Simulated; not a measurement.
The crystal is WSeS (2H monolayer).

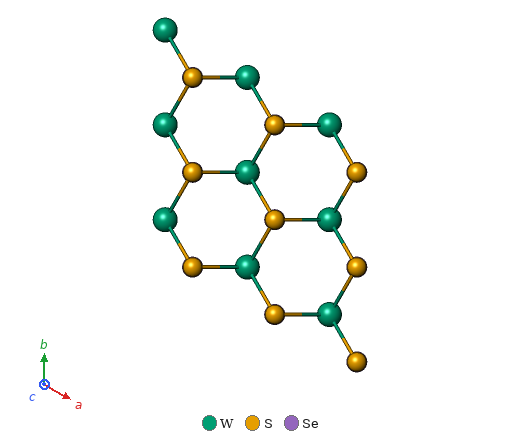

The structure (tungsten teal, sulfur orange, selenium purple). 3×3×1 cells are drawn.

The cell holds 3 atoms: 1 W, 1 S and 1 Se. Cell: a = 3.185 Å, b = 3.185 Å, c = 29.700 Å, α = 90.0°, β = 90.0°, γ = 120.0°. Vacuum lies along c.

```
W S Se
1.0
     3.18539    0.00000    0.00000
    -1.59269    2.75863    0.00000
     0.00000    0.00000   29.70000
W S Se
1 1 1
Direct
  0.33333 0.66667 0.50289
  0.66667 0.33333 0.55430
  0.66667 0.33333 0.44570
```

The structure was relaxed with LDA. The runs that relaxed it are not among those shown. Spin-orbit coupling is left out unless a run names it.

Gaps computed with an electronic-structure code without a self-energy: LDA 1.83 eV.

Estimate the G0W0@LDA gap with 6×6×1 mesh, 241 empty bands, screening to 55 eV, PAW set soft_1 files.

About 2.49 eV: on its mesh the run moves the gap from 1.83 eV by +0.66 eV. Bands and cutoff are finite, so the gap is not at the basis limit. The miss can reach some tenths of an eV and take either sign; the mesh is an error of its own. The mesh in the plane is coarse for a sheet; gap and any exciton binding can still move on denser ones. The many-body steps are scalar-relativistic: spin-orbit coupling is not in them.

Wall times of the underlying runs (LDA, WSeS, 3 atoms, cutoff 420 eV), all on 4 threads of Arm Neoverse V2, shared host:

| run | k-mesh | empty bands | screening cutoff | frequencies | wall time |
| --- | --- | --- | --- | --- | --- |
| SCF and bands | 9×9×1 | – | – | – | 4.4 s |
| G0W0 | 6×6×1 | 241 | 55 eV | contour deformation | 53 s |

[Paths, hosts, dates, memory and timing lines, banners, echoed tables and standing remarks are left out of the program output.]

[Logs are printed without paths, hosts, clocks, repeated set-up lines and the standing remarks that a program may print on its own settings, such as how far it seeks lower states.]

[Runs of the session that timed out or met a known fault of the program may be left out.]

[Cells called generated may have been cut or substituted from an entry of the Crystallography Open Database or the Materials Project.]

[Hosts, paths, dates, database ids (printed as entryN), source tags and the programs' standing remarks are cut or masked in the printed files.]
